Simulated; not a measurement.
## Run report: Ca2Ta, single-point calculation

Ca2Ta (Fd-3m, 6 atoms in the cell), computed with DFT, PBE, paw_fr, spin-orbit coupling.

The structure was made by swapping elements on the sites of another compound; it need not be a known phase. The run did not end well. Figures and captions count atoms from 1; the log counts them from 0 in places.

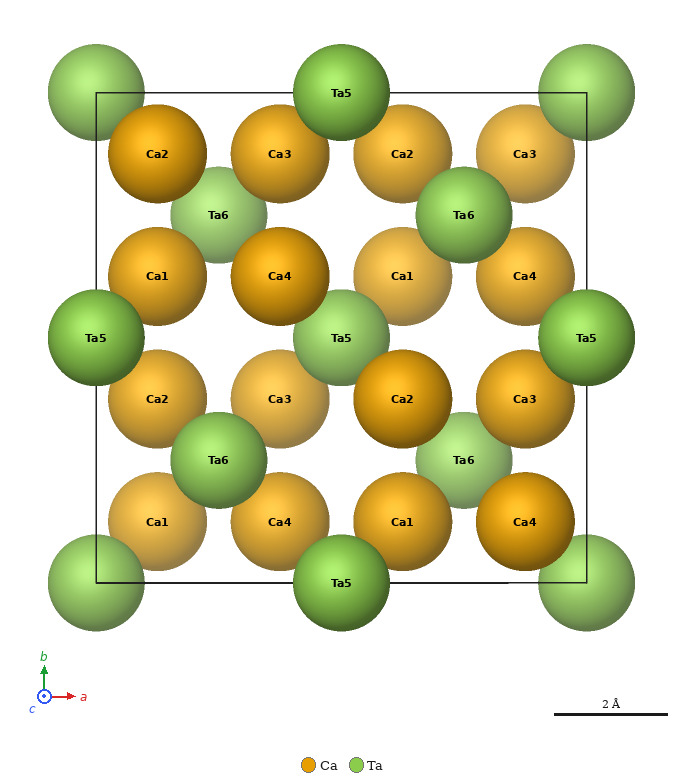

The structure (spheres-only view of the cell 4 times as large as that of the calculation, set on its symmetry axes, along the c axis; atoms are numbered from 1 in the order of the input).

**The input**
```yaml
crystal:
  lattice:
    - [0.0, 4.3490687698, 4.3490687698]
    - [4.3490687698, 0.0, 4.3490687698]
    - [4.3490687698, 4.3490687698, 0.0]
  atoms:
    - { symbol: Ca, position: [0.125, 0.125, 0.125] }
    - { symbol: Ca, position: [0.625, 0.125, 0.125] }
    - { symbol: Ca, position: [0.125, 0.125, 0.625] }
    - { symbol: Ca, position: [0.125, 0.625, 0.125] }
    - { symbol: Ta, position: [0.5, 0.5, 0.5] }
    - { symbol: Ta, position: [0.75, 0.75, 0.75] }
basis:
  ecutwfc: 420
  ecutrho_ratio: 12
kpoints:
  mp_grid: { grid: [8, 8, 8] }
hamiltonian:
  xc: pbe
  pseudopotentials: { kind: paw_fr }
scf:
  occupations: { method: gaussian, width: 0.1 }
output:
  forces: true
  eigenvalues: true
  stress: true
magnetization:
  noncollinear: true
  spin_orbit: true
```

Run on 1 thread of Arm Neoverse V1, 112 GiB of memory available, shared host.

Launched with:
```bash
dft run input.yaml --threads 1 --pin off --max-ram 2560MiB --backend cpu --events-out ev --progress --plain --runs-dir out
```

**Output**
```
Engine: dft, aarch64-unknown-linux-gnu
Pseudopotentials: kind: paw_fr
Pseudopotential: Ca, paw_fr, valence charge 10, recommended cutoff 420 eV (normal), Ca.paw#standard-fr
Pseudopotential: Ta, paw_fr, valence charge 13, recommended cutoff 420 eV (normal), Ta.paw#standard-fr
Functional definition: PBE
  parameter kappa = 0.804
  parameter beta = 0.06672455060314922
  exchange = pbe_x(kappa = kappa, mu = beta*pi^2/3)
  correlation = pbe_c(beta = beta)
non-collinear run that drives no moment, with spin-orbit: no starting moment large enough to seed its density (crystal.atoms[].spin), no starting occupations that ask for one, no magnetisation constraint and no magnetic field, so the semilocal B_xc is pinned to zero
Crystal: 6 atoms, lattice volume = 164.520 Å³
Basis set: ecut = 420 eV, 3215 PW (Γ), exchange–correlation on 144×144×144 points (8 copies of the dense FFT grid, shifted against one another)
Bands: 80, of which v1, the nominal top of the filled ones, is band 66 counted from 1 (65 counted from 0)
Symmetry: 48 space group operations + 48 with time reversal
Magnetic group: BNS 227.129 (UNI 1631), of the structure as read, at distance tolerance 5.5e-5 Å
k-points: 29 of 512
Projection manifold: j_resolved (fully-relativistic pseudo-atomic orbitals)
Non-local potential: Ca, projectors of the file, l = 0: 3, l = 1: 4, l = 2: 4
Non-local potential: Ta, projectors of the file, l = 0: 3, l = 1: 4, l = 2: 4, l = 3: 2
PAW form: soft (Blöchl's): semilocal exchange-correlation on the pseudo side does not see the compensation charge
PAW one-centre angular grid: Ca, 110 points (default); XC on 64 Gauss nodes
PAW one-centre angular grid: Ta, 590 points (default); XC on 64 Gauss nodes
Initial density: superposition of atomic densities (chi_scale 0.1, normalization cell, long waves kept (reshape's long-wave potential 0.00 eV rms))
Initial wavefunctions: pseudopotential atomic-orbital guess
Functional: x = pbe(κ = 0.804, μ = 0.2195149727645171), c = pbe(β = 0.06672455060314922)
SCF iter   1: F=—  HF=-27177.042138 eV  |F-HF|=—  |Δ(HF+E_count)|=         —  Δρ=9.99e-2  dr2=7.09e1  dr2_m=0.00e0 (ungated)  ethr=3.10e-3  |M|=0.00e0 ∫|m|=0.00e0 μB  |m|>n=0.0e0 m-floor=0.0e0 τ_xc=0.0e0  β_m=0.30  ⟨swp⟩=10.2  Hψ=6752  notcnv=0
preconditioner: auto → Kerker (q_TF=auto, 2.343 Å⁻¹)  [metal: Δε(μ)=0.011 eV  Ē_g=1.957 eV  σ=0.100 eV  W_gap=0.06  n_scr=26 (ndim 8)  ℏωp=12.3 eV  f_vac=0.000  D(μ)=9.85/eV (n_scr^D=112)]
spin=Noncollinear: Kerker preconditioning applied to the charge; magnetization (m_x, m_y, m_z) channels mix plain (no charge-response kernel on spin).
SCF iter   2: F=—  HF=-27169.711258 eV  |F-HF|=—  |Δ(HF+E_count)|=    7.33e0  Δρ=3.96e-2  dr2=9.46e0  dr2_m=0.00e0 (ungated)  ethr=3.10e-3  |M|=0.00e0 ∫|m|=0.00e0 μB  |m|>n=0.0e0 m-floor=0.0e0 τ_xc=0.0e0  β_m=0.38  ⟨swp⟩=4.8  Hψ=2820  notcnv=0  defer=48
SCF iter   3: F=—  HF=-27168.790391 eV  |F-HF|=—  |Δ(HF+E_count)|=   9.21e-1  Δρ=9.26e-3  dr2=1.66e-1  dr2_m=0.00e0 (ungated)  ethr=3.10e-3  |M|=0.00e0 ∫|m|=0.00e0 μB  |m|>n=0.0e0 m-floor=0.0e0 τ_xc=0.0e0  β_m=0.47  ⟨swp⟩=5.8  Hψ=2895  notcnv=0  defer=68
SCF iter   4: F=—  HF=-27168.813346 eV  |F-HF|=—  |Δ(HF+E_count)|=   2.30e-2  Δρ=5.24e-3  dr2=4.04e-2  dr2_m=0.00e0 (ungated)  ethr=2.51e-4  |M|=0.00e0 ∫|m|=0.00e0 μB  |m|>n=0.0e0 m-floor=0.0e0 τ_xc=0.0e0  β_m=0.57  ⟨swp⟩=4.4  Hψ=2253  notcnv=0  defer=76
SCF iter   5: F=—  HF=-27168.821835 eV  |F-HF|=—  |Δ(HF+E_count)|=   8.49e-3  Δρ=2.13e-3  dr2=1.18e-2  dr2_m=0.00e0 (ungated)  ethr=6.13e-5  |M|=0.00e0 ∫|m|=0.00e0 μB  |m|>n=0.0e0 m-floor=0.0e0 τ_xc=0.0e0  β_m=0.79  ⟨swp⟩=1.1  Hψ=1159  notcnv=0  defer=72
SCF iter   6: F=—  HF=-27168.820618 eV  |F-HF|=—  |Δ(HF+E_count)|=   1.22e-3  Δρ=5.42e-4  dr2=1.69e-3  dr2_m=0.00e0 (ungated)  ethr=1.79e-5  |M|=0.00e0 ∫|m|=0.00e0 μB  |m|>n=0.0e0 m-floor=0.0e0 τ_xc=0.0e0  β_m=0.75  ⟨swp⟩=2.0  Hψ=1341  notcnv=0  defer=72
SCF iter   7: F=—  HF=-27168.820474 eV  |F-HF|=—  |Δ(HF+E_count)|=   1.43e-4  Δρ=2.65e-4  dr2=2.54e-4  dr2_m=0.00e0 (ungated)  ethr=2.56e-6  |M|=0.00e0 ∫|m|=0.00e0 μB  |m|>n=0.0e0 m-floor=0.0e0 τ_xc=0.0e0  β_m=0.88  ⟨swp⟩=1.8  Hψ=1202  notcnv=0  defer=72
SCF iter   8: F=—  HF=-27168.820423 eV  |F-HF|=—  |Δ(HF+E_count)|=   5.12e-5  Δρ=4.07e-5  dr2=8.03e-6  dr2_m=0.00e0 (ungated)  ethr=3.84e-7  |M|=0.00e0 ∫|m|=0.00e0 μB  |m|>n=0.0e0 m-floor=0.0e0 τ_xc=0.0e0  β_m=0.94  ⟨swp⟩=2.0  Hψ=1382  notcnv=0  defer=72
SCF iter   9: F=—  HF=-27168.820565 eV  |F-HF|=—  |Δ(HF+E_count)|=   1.42e-4  Δρ=1.72e-5  dr2=8.11e-7  dr2_m=0.00e0 (ungated)  ethr=1.22e-8  |M|=0.00e0 ∫|m|=0.00e0 μB  |m|>n=0.0e0 m-floor=0.0e0 τ_xc=0.0e0  β_m=0.97  ⟨swp⟩=3.0  Hψ=2199  notcnv=0  defer=74
```

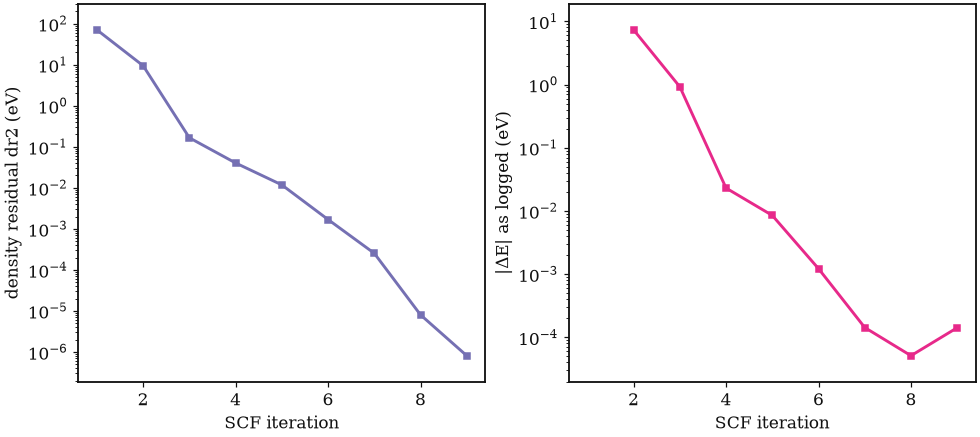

Convergence of the self-consistent field: density residual dr2 and size of the energy change against the SCF iteration. The run ended after 9 iterations.

```
Error: SIGTERM received: cancelled by the caller after 9 completed SCF iterations
```

**Outcome**

```json
{"quantity": "outcome", "value": "stopped at the time limit"}
{"quantity": "space group (tolerance 0.01 Å)", "value": "Fd-3m (227)"}
{"quantity": "wall time", "value": "83 s"}
{"quantity": "peak memory", "value": "1.5 GiB"}
```

**Diagnosis**

Settings chosen away from the usual ones: hamiltonian.pseudopotentials set to {"kind": "paw_fr"}; magnetization set to {"noncollinear": true, "spin_orbit": true}; basis.ecutrho_ratio set to 12. The run was cut off by its time limit, so the output is incomplete.
